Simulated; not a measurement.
# KAg3: one candidate structure, part 2 of 4

Aim: relax KAg3 from this start, Ni3Sn (D0_19) type (P6_3/mmc, No. 194), and see where it ends.

DFT PBE, scalar-relativistic, plane waves, PAW. The steps go on from the part before.

**3. Rough relaxation on the coarse mesh (candidate A)**

input.yaml

```yaml
crystal:
  lattice:
    - [6.5273330795, 0.0, 0.0]
    - [-3.2636665397, 5.6528362658, 0.0]
    - [0.0, 0.0, 5.2391919136]
  atoms:
    - { symbol: K, position: [0.3333333333, 0.6666666667, 0.25] }
    - { symbol: K, position: [0.6666666667, 0.3333333333, 0.75] }
    - { symbol: Ag, position: [0.833, 0.666, 0.25] }
    - { symbol: Ag, position: [0.167, 0.833, 0.75] }
    - { symbol: Ag, position: [0.334, 0.167, 0.25] }
    - { symbol: Ag, position: [0.167, 0.334, 0.75] }
    - { symbol: Ag, position: [0.833, 0.167, 0.25] }
    - { symbol: Ag, position: [0.666, 0.833, 0.75] }
basis:
  ecutwfc: 420
kpoints:
  mp_grid: { grid: [3, 3, 4] }
hamiltonian:
  xc: pbe
scf:
  occupations: { method: gaussian, width: 0.1 }
  lower_state_search: "off"
output:
  forces: true
  stress: true
  eigenvalues: true
relax:
  adjacent_minimum: "off"
  f_tol: 0.04
  max_steps: 70
  cell: { stress_tol: 0.4 }
```

On the command line:

```bash
$ dft run input.yaml --threads 1 --pin off --max-ram 2560MiB --backend cpu --events-out ev --progress --plain --runs-dir out
```

Output:

```text
Warning: RAYON_NUM_THREADS=1 ignored (pool sized by the plan → 1); use --threads N
Engine: dft, aarch64-unknown-linux-gnu
Pseudopotentials: kind: paw
Pseudopotential: K, paw, valence charge 9, recommended cutoff 420 eV (normal), K.paw
Pseudopotential: Ag, paw, valence charge 19, recommended cutoff 420 eV (normal), Ag.paw
Functional definition: PBE
  parameter kappa = 0.804
  parameter beta = 0.06672455060314922
  exchange = pbe_x(kappa = kappa, mu = beta*pi^2/3)
  correlation = pbe_c(beta = beta)
Crystal: 8 atoms, lattice volume = 193.315 Å³
Basis set: ecut = 420 eV, 3737 PW (Γ), exchange–correlation on 90×90×72 points (8 copies of the dense FFT grid, shifted against one another)
Bands: 80, of which v1, the nominal top of the filled ones, is band 66 counted from 1 (65 counted from 0)
Symmetry: 24 space group operations
Space group: P63/mmc (ITA 194), of the structure as read, at distance tolerance 5.8e-5 Å
k-points: 9 of 36
Non-local potential: K, projectors of the file, l = 0: 3, l = 1: 2, l = 2: 2
Non-local potential: Ag, projectors of the file, l = 0: 3, l = 1: 2, l = 2: 2, l = 3: 1
PAW form: soft (Blöchl's): semilocal exchange-correlation on the pseudo side does not see the compensation charge
PAW one-centre angular grid: K, 110 points (default); XC on 64 Gauss nodes
PAW one-centre angular grid: Ag, 590 points (default); XC on 64 Gauss nodes
Initial density: superposition of atomic densities (neutral atoms: chi_scale 0, normalization atom), corrected by the library's trained network
Initial wavefunctions: pseudopotential atomic-orbital guess
Functional: x = pbe(κ = 0.804, μ = 0.2195149727645171), c = pbe(β = 0.06672455060314922)
SCF iter   1: F=—  HF=-48616.733565 eV  |F-HF|=—  |Δ(HF+E_count)|=         —  Δρ=1.43e-3  dr2=4.23e-3  ethr=1.77e-3  ⟨swp⟩=6.1  Hψ=2463  notcnv=0  defer=15
preconditioner: auto → Resta (q_TF=auto, 2.560 Å⁻¹)  ε∞=7.3  [insulator: Δε(μ)=0.114 eV  Ē_g=9.544 eV  σ=0.100 eV  W_gap=0.51  n_scr=58 (ndim 8)  ℏωp=23.9 eV  f_vac=0.000  D(μ)=4.19/eV (n_scr^D=26)  ε∞_Penn≈7.3]
SCF iter   2: F=—  HF=-48616.736427 eV  |F-HF|=—  |Δ(HF+E_count)|=   2.86e-3  Δρ=8.02e-4  dr2=1.53e-3  ethr=3.20e-6  ⟨swp⟩=2.4  Hψ=1216  notcnv=0  defer=15
SCF iter   3: F=—  HF=-48616.736427 eV  |F-HF|=—  |Δ(HF+E_count)|=   2.07e-8  Δρ=1.95e-4  dr2=1.20e-4  ethr=1.16e-6  ⟨swp⟩=2.1  Hψ=996  notcnv=0  defer=15
SCF iter   4: F=—  HF=-48616.736430 eV  |F-HF|=—  |Δ(HF+E_count)|=   2.94e-6  Δρ=7.97e-5  dr2=1.81e-5  ethr=9.12e-8  ⟨swp⟩=2.1  Hψ=923  notcnv=0  defer=15
SCF iter   5: F=—  HF=-48616.736322 eV  |F-HF|=—  |Δ(HF+E_count)|=   1.08e-4  Δρ=2.57e-5  dr2=1.28e-6  ethr=1.37e-8  ⟨swp⟩=2.1  Hψ=1042  notcnv=0  defer=15
SCF iter   6: F=—  HF=-48616.736323 eV  |F-HF|=—  |Δ(HF+E_count)|=   1.52e-7  Δρ=1.63e-5  dr2=5.68e-7  ethr=9.70e-10  ⟨swp⟩=2.0  Hψ=1185  notcnv=0  defer=15
SCF iter   7: F=-48616.736322 eV  HF=-48616.736322 eV  |F-HF|=1.52e-8  |Δ(HF+E_count)|=   9.83e-8  Δρ=3.53e-6  dr2=3.44e-8  ethr=7.58e-11  ⟨swp⟩=8.7  Hψ=3275  notcnv=0
SCF 1 converged in 7 iterations: F = -48616.736322 eV  dr2 = 3.44e-8
relax step   1: F+E_penalty+E_count = -48616.73632246 eV  Δ(F+E_penalty+E_count) = +0.000e0 eV  max|allowed force component| = 4.977e-1 eV/Å  Δτ_max = 0.0000 Å  P = -1.053 GPa  Ω = 193.315 Å³  (7 SCF iters, dr2 threshold 1.00e-7 eV, accepted)
Crystal: 8 atoms, lattice volume = 187.818 Å³
Basis set: ecut = 420 eV, 3701 PW (Γ), exchange–correlation on 90×90×72 points (8 copies of the dense FFT grid, shifted against one another)
Initial density: handed on by an earlier stage of this run
Initial wavefunctions: those handed on with the density
iter 1 solved again at ethr=7.03e-5 eV; its pass at ethr=3.10e-3 eV (dr2=9.28e-2 eV) is discarded
SCF iter   1: F=—  HF=-48617.075537 eV  |F-HF|=—  |Δ(HF+E_count)|=         —  Δρ=5.85e-3  dr2=9.06e-2  ethr=7.03e-5  ⟨swp⟩=2.7  Hψ=3035  notcnv=0
preconditioner: auto → Kerker (q_TF=auto, 2.573 Å⁻¹)  [metal: Δε(μ)=0.109 eV  Ē_g=9.642 eV  σ=0.100 eV  W_gap=0.49  n_scr=58 (ndim 8)  ℏωp=24.2 eV  f_vac=0.000  D(μ)=3.90/eV (n_scr^D=20)]
SCF iter   2: F=—  HF=-48617.059666 eV  |F-HF|=—  |Δ(HF+E_count)|=   1.59e-2  Δρ=2.94e-3  dr2=2.33e-2  ethr=6.87e-5  ⟨swp⟩=1.7  Hψ=926  notcnv=0
preconditioner: auto → Resta (q_TF=auto, 2.573 Å⁻¹)  ε∞=7.3  [insulator: Δε(μ)=0.130 eV  Ē_g=9.673 eV  σ=0.100 eV  W_gap=0.53  n_scr=58 (ndim 8)  ℏωp=24.2 eV  f_vac=0.000  D(μ)=3.84/eV (n_scr^D=20)  ε∞_Penn≈7.3]
SCF iter   3: F=—  HF=-48617.054736 eV  |F-HF|=—  |Δ(HF+E_count)|=   4.93e-3  Δρ=7.55e-4  dr2=1.10e-3  ethr=1.77e-5  ⟨swp⟩=2.1  Hψ=1020  notcnv=0
SCF iter   4: F=—  HF=-48617.054584 eV  |F-HF|=—  |Δ(HF+E_count)|=   1.52e-4  Δρ=2.80e-4  dr2=1.25e-4  ethr=8.34e-7  ⟨swp⟩=2.0  Hψ=1017  notcnv=0
SCF iter   5: F=—  HF=-48617.054412 eV  |F-HF|=—  |Δ(HF+E_count)|=   1.73e-4  Δρ=5.61e-5  dr2=1.18e-5  ethr=9.50e-8  ⟨swp⟩=2.2  Hψ=1070  notcnv=0
SCF iter   6: F=-48617.054409 eV  HF=-48617.054409 eV  |F-HF|=2.45e-7  |Δ(HF+E_count)|=   2.20e-6  Δρ=1.96e-5  dr2=5.58e-7  ethr=6.06e-10  ⟨swp⟩=5.2  Hψ=2924  notcnv=0
SCF 2 converged in 6 iterations: F = -48617.054409 eV  dr2 = 5.58e-7
relax step   2: F+E_penalty+E_count = -48617.05440923 eV  Δ(F+E_penalty+E_count) = -3.181e-1 eV  max|allowed force component| = 3.012e-1 eV/Å  Δτ_max = 0.1027 Å  P = -0.170 GPa  Ω = 187.818 Å³  energy of the carried Pulay correction = +1.364e-3 eV  (6 SCF iters, dr2 threshold 8.00e-7 eV, accepted)
Crystal: 8 atoms, lattice volume = 184.695 Å³
Basis set: ecut = 420 eV, 3665 PW (Γ), exchange–correlation on 90×90×72 points (8 copies of the dense FFT grid, shifted against one another)
iter 1 solved again at ethr=1.89e-4 eV; its pass at ethr=3.10e-3 eV (dr2=2.49e-1 eV) is discarded
SCF iter   1: F=—  HF=-48617.117905 eV  |F-HF|=—  |Δ(HF+E_count)|=         —  Δρ=1.01e-2  dr2=2.50e-1  ethr=1.89e-4  ⟨swp⟩=2.2  Hψ=3298  notcnv=0
preconditioner: auto → Resta (q_TF=auto, 2.580 Å⁻¹)  ε∞=7.2  [insulator: Δε(μ)=0.137 eV  Ē_g=9.823 eV  σ=0.100 eV  W_gap=0.64  n_scr=58 (ndim 8)  ℏωp=24.4 eV  f_vac=0.000  D(μ)=5.55/eV (n_scr^D=44)  ε∞_Penn≈7.2]
SCF iter   2: F=—  HF=-48617.069967 eV  |F-HF|=—  |Δ(HF+E_count)|=   4.79e-2  Δρ=4.87e-3  dr2=3.32e-2  ethr=1.89e-4  ⟨swp⟩=2.3  Hψ=990  notcnv=0
SCF iter   3: F=—  HF=-48617.066549 eV  |F-HF|=—  |Δ(HF+E_count)|=   3.42e-3  Δρ=1.66e-3  dr2=3.04e-3  ethr=2.52e-5  ⟨swp⟩=2.1  Hψ=1020  notcnv=0
SCF iter   4: F=—  HF=-48617.067070 eV  |F-HF|=—  |Δ(HF+E_count)|=   5.20e-4  Δρ=6.97e-4  dr2=1.02e-3  ethr=2.30e-6  ⟨swp⟩=2.4  Hψ=1058  notcnv=0
SCF iter   5: F=—  HF=-48617.067193 eV  |F-HF|=—  |Δ(HF+E_count)|=   1.24e-4  Δρ=1.79e-4  dr2=9.60e-5  ethr=7.73e-7  ⟨swp⟩=1.8  Hψ=783  notcnv=0
SCF iter   6: F=—  HF=-48617.067163 eV  |F-HF|=—  |Δ(HF+E_count)|=   3.00e-5  Δρ=3.22e-5  dr2=1.91e-6  ethr=7.27e-8  ⟨swp⟩=2.1  Hψ=1027  notcnv=0
SCF iter   7: F=-48617.067164 eV  HF=-48617.067164 eV  |F-HF|=4.01e-8  |Δ(HF+E_count)|=   2.35e-7  Δρ=9.40e-6  dr2=1.20e-7  ethr=6.06e-10  ⟨swp⟩=5.9  Hψ=2773  notcnv=0
SCF 3 converged in 7 iterations: F = -48617.067164 eV  dr2 = 1.20e-7
relax step   3: F+E_penalty+E_count = -48617.06716360 eV  Δ(F+E_penalty+E_count) = -1.275e-2 eV  max|allowed force component| = 5.045e-1 eV/Å  Δτ_max = 0.1739 Å  P = +3.337 GPa  Ω = 184.695 Å³  energy of the carried Pulay correction = +2.157e-3 eV  (7 SCF iters, dr2 threshold 8.00e-7 eV, accepted)
[... 12 lines left out ...]
relax step   4: F+E_penalty+E_count = -48617.29426651 eV  Δ(F+E_penalty+E_count) = -2.271e-1 eV  max|allowed force component| = 1.322e-1 eV/Å  Δτ_max = 0.0368 Å  P = +0.517 GPa  Ω = 193.603 Å³  energy of the carried Pulay correction = -7.022e-5 eV  (7 SCF iters, dr2 threshold 8.00e-7 eV, accepted)
[... 12 lines left out ...]
relax step   5: F+E_penalty+E_count = -48617.61531535 eV  Δ(F+E_penalty+E_count) = -3.210e-1 eV  max|allowed force component| = 1.777e-1 eV/Å  Δτ_max = 0.0944 Å  P = +0.371 GPa  Ω = 205.764 Å³  energy of the carried Pulay correction = -2.951e-3 eV  (7 SCF iters, dr2 threshold 8.00e-7 eV, accepted)
[... 12 lines left out ...]
relax step   6: F+E_penalty+E_count = -48617.77450386 eV  Δ(F+E_penalty+E_count) = -1.592e-1 eV  max|allowed force component| = 1.673e-1 eV/Å  Δτ_max = 0.1004 Å  P = +0.851 GPa  Ω = 217.305 Å³  energy of the carried Pulay correction = -5.527e-3 eV  (7 SCF iters, dr2 threshold 8.00e-7 eV, accepted)
[... 11 lines left out ...]
relax step   7: F+E_penalty+E_count = -48617.78754357 eV  Δ(F+E_penalty+E_count) = -1.304e-2 eV  max|allowed force component| = 7.654e-3 eV/Å  Δτ_max = 0.0086 Å  P = +0.010 GPa  Ω = 220.781 Å³  energy of the carried Pulay correction = -6.275e-3 eV  (6 SCF iters, dr2 threshold 8.00e-7 eV, accepted)
Basis set: ecut = 420 eV, 4349 PW (Γ), exchange–correlation on 100×100×72 points (8 copies of the dense FFT grid, shifted against one another)
Initial wavefunctions: pseudopotential atomic-orbital guess (no wavefunctions were taken with the density)
iter 1 solved again at ethr=1.42e-7 eV; its pass at ethr=3.10e-3 eV (dr2=1.87e-4 eV) is discarded
SCF iter   1: F=—  HF=-48617.794839 eV  |F-HF|=—  |Δ(HF+E_count)|=         —  Δρ=5.89e-4  dr2=4.88e-5  ethr=1.42e-7  ⟨swp⟩=3.0  Hψ=4331  notcnv=0
preconditioner: auto → Resta (q_TF=auto, 2.504 Å⁻¹)  ε∞=6.6  [insulator: Δε(μ)=0.281 eV  Ē_g=9.464 eV  σ=0.100 eV  W_gap=0.92  n_scr=56 (ndim 8)  ℏωp=22.4 eV  f_vac=0.128  D(μ)=0.29/eV (n_scr^D=0)  ε∞_Penn≈6.6]
SCF iter   2: F=—  HF=-48617.800086 eV  |F-HF|=—  |Δ(HF+E_count)|=   5.25e-3  Δρ=2.99e-4  dr2=1.44e-5  ethr=3.70e-8  ⟨swp⟩=2.0  Hψ=1026  notcnv=0
SCF iter   3: F=—  HF=-48617.801699 eV  |F-HF|=—  |Δ(HF+E_count)|=   1.61e-3  Δρ=9.94e-5  dr2=1.37e-6  ethr=1.09e-8  ⟨swp⟩=2.0  Hψ=954  notcnv=0
SCF iter   4: F=—  HF=-48617.801866 eV  |F-HF|=—  |Δ(HF+E_count)|=   1.67e-4  Δρ=4.56e-6  dr2=3.24e-8  ethr=1.04e-9  ⟨swp⟩=2.0  Hψ=1049  notcnv=0
SCF iter   5: F=—  HF=-48617.801866 eV  |F-HF|=—  |Δ(HF+E_count)|=   4.69e-8  Δρ=1.17e-6  dr2=6.18e-9  ethr=3.88e-12  ⟨swp⟩=6.3  Hψ=2729  notcnv=0
SCF iter   6: F=-48617.801866 eV  HF=-48617.801866 eV  |F-HF|=2.18e-10  |Δ(HF+E_count)|=   1.75e-9  Δρ=4.82e-7  dr2=1.38e-9  ethr=3.88e-12  ⟨swp⟩=3.6  Hψ=1953  notcnv=0
SCF 8 converged in 6 iterations: F = -48617.801866 eV  dr2 = 1.38e-9
relax step   8: F+E_penalty+E_count = -48617.80186583 eV  Δ(F+E_penalty+E_count) = -1.432e-2 eV  max|allowed force component| = 6.028e-3 eV/Å  Δτ_max = 0.0000 Å  P = +0.165 GPa  Ω = 220.781 Å³  stress off target by 2.86e-1 GPa  SCF on the basis re-selected at this cell (its energy is not comparable with the rows above)  (6 SCF iters)
basis re-selected at this cell: Δ(F+E_penalty+E_count) = -1.432e-2 eV, ΔP = +0.155 GPa vs the last step (what re-selecting the basis moved, of the pressure what is left beyond the Pulay correction that the steps carried, after the strain that the cell walked since its last selection, with what the two solves' SCF thresholds leave and, on support functions, any second-order correction that the steps lacked; it is no measure of the basis error at this ecutwfc). The dense FFT grid was sized anew with the basis: this SCF ran on 50×50×36 points, the steps before it on 45×45×36, so part of this shift can come from that change (see relax.cell in the input reference). This SCF's stress stands 2.86e-1 GPa from its target on what of the cell is left free (relax.cell.stress_tol is 4.00e-1 GPa) and its largest allowed force component is 6.03e-3 eV/Å (relax.f_tol is 4.00e-2 eV/Å): within both
SCF converged after 6 iterations
Free energy (F): -48617.801866 eV
Harris-Foulkes:  -48617.801866 eV  (|F-HF|=2.18e-10)
Internal energy: -48617.800408 eV  (E = F + TS)
E sigma→0 (E₀):  -48617.801137 eV
Entropy (-TS):   -0.001457 eV (-0.182 meV/atom)
Fermi energy:    8.705310 eV
--- Per-component energies (eV) ---
  E_band       = -2481.650418
  E_kinetic    = 3673.920199
  E_local      = -23640.173609  (includes V_loc(G=0)·N_el)
  E_nonlocal   = 507.466306
  E_hartree    = 10622.738326
  E_xc         = -1375.392698
  E_vxc        = -1733.018974  (∫ρ·V_xc dr)
  E_paw        = -24980.034950  (= ΣΔE_a)
  E_vpaw       = -2535.326810  (= ΣTr[D̂ρ^β])
  E_aug_tail   = 0.001883  (compensation charges beyond the density's cutoff)
  E_ewald      = -13426.325865
  E_smearing   = -0.001457  (= −TS)
  E_closure    = -0.000000  (closes the sum)
  Σ components = -48617.801866   (vs F -48617.801866, Δ=0.00e0)
--- Forces (eV/Å), atoms counted from 1 ---
  atom   1  K     -0.00000000    -0.00000000    -0.00000000
  atom   2  K      0.00000000     0.00000000     0.00000000
  atom   3  Ag     0.00000000     0.00602774     0.00000000
  atom   4  Ag    -0.00522017     0.00301387     0.00000000
  atom   5  Ag    -0.00522017    -0.00301387    -0.00000000
  atom   6  Ag    -0.00000000    -0.00602774    -0.00000000
  atom   7  Ag     0.00522017    -0.00301387    -0.00000000
  atom   8  Ag     0.00522017     0.00301387     0.00000000
  max |Σ_I F_I| component: 2.31e-18 eV/Å
--- Stress (GPa, compression-positive) ---
        0.286070      -0.000000      -0.000000
       -0.000000       0.286070       0.000000
       -0.000000       0.000000      -0.076841
  P = ⅓ Tr σ = 0.1651 GPa (1.651 kbar)
--- Band table (eV; the first three rows and the last of 9) ---
  k-point 0: bands = ["-82.9002", "-82.8914", "-82.8914", "-82.8906", "-82.8866", "-82.8866", "-46.4333", "-46.4237", "-46.4138", "-46.4032", "-46.4032", "-46.3989", "-46.3989", "-46.3909", "-46.3909", "-46.3784", "-46.3476", "-46.3456", "-46.3456", "-46.3435", "-46.3435", "-46.3417", "-46.3417", "-46.3245", "-21.7668", "-21.7639", "-5.2988", "-5.2973", "-5.2973", "-5.2807", "-5.2670", "-5.2670", "3.0305", "3.3665", "3.5935", "3.6904", "3.6904", "3.7716", "3.8249", "3.8249", "4.1224", "4.1308", "4.1308", "4.1360", "4.4700", "4.4700", "4.7227", "4.7227", "4.8460", "4.9993", "4.9993", "5.0692", "5.1482", "5.1482", "5.1692", "5.1692", "5.2780", "5.2780", "5.4326", "5.5204", "5.5204", "5.6553", "5.9545", "7.8395", "7.8395", "8.6045", "9.2760", "9.2760", "10.1312", "10.3727", "12.8996", "13.6503", "13.6503", "14.2642", "14.2642", "14.8218", "14.8377", "14.8377", "14.9015", "14.9015"]
  k-point 1: bands = ["-82.8988", "-82.8920", "-82.8907", "-82.8907", "-82.8873", "-82.8873", "-46.4324", "-46.4269", "-46.4155", "-46.4155", "-46.4062", "-46.4062", "-46.3990", "-46.3739", "-46.3702", "-46.3702", "-46.3521", "-46.3471", "-46.3471", "-46.3458", "-46.3458", "-46.3389", "-46.3389", "-46.3371", "-21.7660", "-21.7639", "-5.3122", "-5.2998", "-5.2911", "-5.2911", "-5.2695", "-5.2695", "3.2330", "3.3161", "3.6519", "3.6519", "3.7895", "3.7895", "3.8152", "3.8291", "4.1910", "4.1910", "4.2013", "4.2013", "4.3276", "4.3559", "4.4589", "4.8902", "4.8902", "4.9721", "4.9721", "5.1552", "5.1552", "5.1581", "5.1581", "5.2818", "5.3375", "5.3375", "5.4591", "5.6238", "5.6337", "5.7777", "5.7777", "7.9678", "8.1205", "8.1205", "9.1298", "9.6298", "9.6298", "10.6945", "11.3617", "11.3617", "12.3963", "12.3963", "14.4117", "15.1119", "15.3132", "15.3132", "15.3720", "16.1796"]
  k-point 2: bands = ["-82.8954", "-82.8954", "-82.8890", "-82.8890", "-82.8890", "-82.8890", "-46.4301", "-46.4301", "-46.4169", "-46.4169", "-46.4169", "-46.4169", "-46.3677", "-46.3677", "-46.3630", "-46.3630", "-46.3507", "-46.3507", "-46.3507", "-46.3507", "-46.3443", "-46.3443", "-46.3443", "-46.3443", "-21.7645", "-21.7645", "-5.3222", "-5.3222", "-5.2784", "-5.2784", "-5.2784", "-5.2784", "3.3263", "3.3263", "3.7376", "3.7376", "3.7376", "3.7376", "3.9230", "3.9230", "4.0681", "4.0681", "4.0681", "4.0681", "4.6022", "4.6022", "4.8323", "4.8323", "4.8323", "4.8323", "4.9380", "4.9380", "5.2891", "5.2891", "5.2891", "5.2891", "5.5480", "5.5480", "5.7240", "5.7240", "5.7240", "5.7240", "5.8277", "5.8277", "9.2254", "9.2254", "9.2254", "9.2254", "10.3011", "10.3011", "10.7021", "10.7021", "10.7021", "10.7021", "14.3309", "14.3309", "15.8748", "15.8748", "15.8748", "15.8748"]
  k-point 8: bands = ["-82.8954", "-82.8954", "-82.8890", "-82.8890", "-82.8890", "-82.8890", "-46.4300", "-46.4300", "-46.4168", "-46.4168", "-46.4168", "-46.4168", "-46.3677", "-46.3677", "-46.3630", "-46.3630", "-46.3507", "-46.3507", "-46.3507", "-46.3507", "-46.3444", "-46.3444", "-46.3444", "-46.3444", "-21.7645", "-21.7645", "-5.3284", "-5.3284", "-5.2813", "-5.2813", "-5.2738", "-5.2738", "3.3587", "3.3587", "3.7507", "3.7507", "3.7603", "3.7603", "3.9902", "3.9902", "4.1110", "4.1110", "4.1346", "4.1346", "4.7099", "4.7099", "4.7754", "4.7754", "4.8233", "4.8233", "4.9009", "4.9009", "5.2606", "5.2606", "5.2741", "5.2741", "5.4284", "5.4284", "5.6160", "5.6160", "5.7091", "5.7091", "6.1537", "6.1537", "8.0729", "8.0729", "8.2283", "8.2283", "11.0335", "11.0335", "11.7012", "11.7012", "12.2434", "12.2434", "14.2315", "14.2315", "15.2307", "15.2307", "15.8107", "15.8107"]
--- Relaxed structure (7 steps of the walk, 7 accepted, 1 SCFs on fresh bases) ---
  F+E_penalty+E_count = -48617.80186583 eV   max|allowed force component| = 6.028e-3 eV/Å   (the final SCF, on the basis selected at the relaxed cell)
  cell:  # Å, volume = 220.7813 Å³
    - [7.240435755422465, -3.202124698874206e-11, 4.522114477021901e-18]
    - [-3.6202178776835012, 6.270401298681038, -2.2610572384936293e-18]
    - [3.629694595303449e-18, 1.3960660001222749e-33, 4.862977284630477]
  atoms:
    - { symbol: K, position: [0.3333333333333333, 0.6666666666666667, 0.24999999999999997] }
    - { symbol: K, position: [0.6666666666666669, 0.3333333333333333, 0.75] }
    - { symbol: Ag, position: [0.8706774847981229, 0.7413549695962456, 0.24999999999999997] }
    - { symbol: Ag, position: [0.12932251520187732, 0.8706774847981228, 0.75] }
    - { symbol: Ag, position: [0.2586450304037547, 0.12932251520187735, 0.24999999999999997] }
    - { symbol: Ag, position: [0.12932251520187735, 0.25864503040375464, 0.75] }
    - { symbol: Ag, position: [0.8706774847981229, 0.12932251520187732, 0.24999999999999997] }
    - { symbol: Ag, position: [0.7413549695962458, 0.870677484798123, 0.75] }
```

It took 58 s on 1 thread of Arm Neoverse V2, shared host; peak memory 0.5 GiB.

The steps of the relaxation:

```csv
step,E - E(step 1) (eV/cell),largest force component (eV/Å),pressure (GPa),volume (Å³)
1,0.0000,0.4977,-1.05,193.32
2,-0.3181,0.3012,-0.17,187.82
3,-0.3308,0.5045,3.34,184.69
4,-0.5579,0.1322,0.52,193.60
5,-0.8790,0.1777,0.37,205.76
6,-1.0382,0.1673,0.85,217.31
7,-1.0512,0.0077,0.01,220.78
8,-1.0655,0.0060,0.17,220.78
```

Step 1 is the start. Step 8 repeats the geometry before it on a plane-wave basis chosen anew for that cell, so its energy need not be comparable with the rows above.

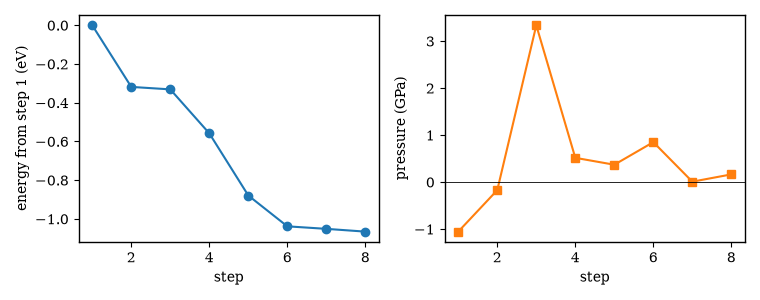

Energy and pressure along the relaxation.

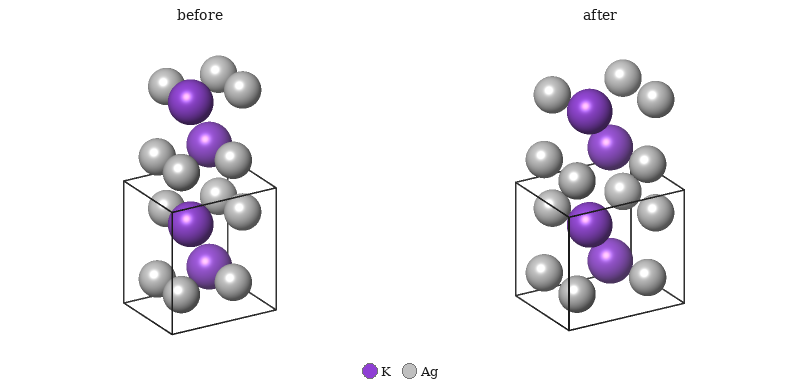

The structure before (left) and after (right) the relaxation, drawn at the same scale.

|  | before | after | change |
| --- | --- | --- | --- |
| a (Å) | 6.527 | 7.240 | +10.9 % |
| b (Å) | 6.527 | 7.240 | +10.9 % |
| c (Å) | 5.239 | 4.863 | -7.2 % |
| volume (Å³/atom) | 24.16 | 27.60 | +14.2 % |
| shortest distance (Å) | 3.225 | 2.809 | -12.9 % |
| space group (0.01 Å) | P6_3/mmc | P6_3/mmc | same |

The run keeps the 24 symmetry operations of the start, so it could not have lowered the symmetry.

(Continued in part 3 of 4.)
